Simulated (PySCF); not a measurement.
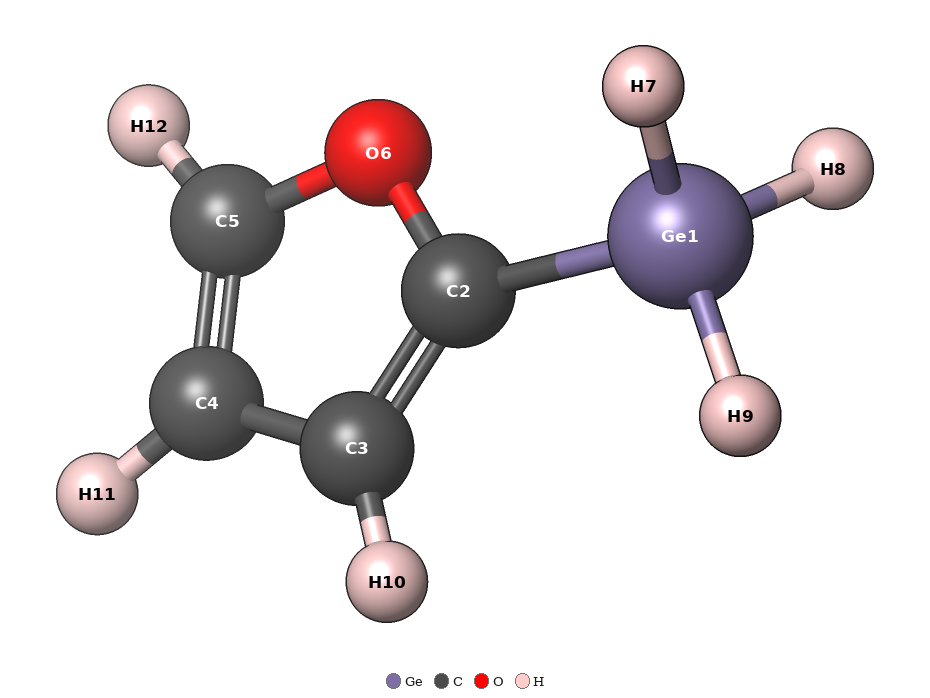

The computed structure is the end point of a PBE0-D3(BJ)/def2-SVP optimisation. No frequency run is at hand to confirm it as a minimum. Electric field gradients from the ground-state density, PBE0/STO-3G (PySCF 2.14.0), non-relativistic apart from any core potentials.

Give the largest field-gradient component, the quadrupole coupling constant and the asymmetry for 73Ge at Ge1 (Q = −196 mb), 17O at O6 (Q = −25.6 mb), 2H at H7 (Q = 2.86 mb), 2H at H9 (Q = 2.86 mb).

| atom | V_zz (a.u.) | e²qQ/h (MHz) | η |
| --- | --- | --- | --- |
| Ge1 | 0.291 | −13.42 | 0.08 |
| O6 | 1.606 | −9.66 | 0.17 |
| H7 | 0.163 | 0.110 | 0.01 |
| H9 | 0.164 | 0.110 | 0.01 |

Time and hardware: the PBE0/STO-3G NMR shielding run behind this (12 atoms in its input) took 4.4 s of wall time on one thread (processor not recorded).
